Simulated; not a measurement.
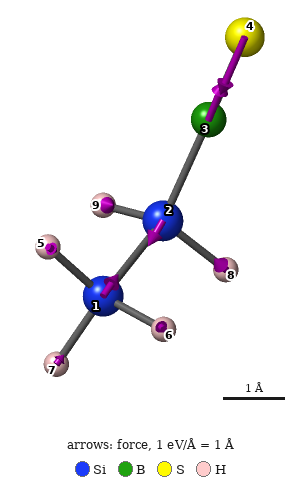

Starting geometry of BSi2H5S with the computed forces as purple arrows. Style: ball-and-stick. Shown from a free direction.

The run was meant to prepare an end point of a later path (hydrogen shift) calculation, from a guessed geometry; whether the relaxed structure still is that end point isn't judged here.

Computed with RKS PBE/STO-3G. Set-up: no spin polarisation; force threshold 0.02 eV/Å; at most 50 steps.

### Is this structure relaxed? If not, where do the atoms go?

It isn't relaxed: the largest force vector, on S4, is 1.15 eV/Å. The final displacements have little in common with the starting forces (cosine between the two patterns 0.21). After 8 geometry steps the energy has fallen by 6.32 kJ/mol. Largest force component: 0.86 eV/Å at the start, 0.016 eV/Å at the end. H7 moves most after the best rigid fit: 0.18 Å. Largest moves by element: H 0.18 Å, S 0.12 Å, B 0.07 Å, Si 0.04 Å. Near-neighbour distances that change, for instance: Si1–Si2 2.323 → 2.260 Å, B3–S4 1.602 → 1.581 Å, Si2–H9 1.475 → 1.459 Å, Si2–B3 1.940 → 1.924 Å. Among the angles between lasting bonds that change: Si2–B3–S4 176.7° → 179.4°, H8–Si2–H9 104.1° → 106.5°. Cost: 14 s on 1 thread of Arm Neoverse V2 (shared host), peak memory 0.12 GiB.

Limits of the set-up: STO-3G is a minimal basis, so the numbers are rough.
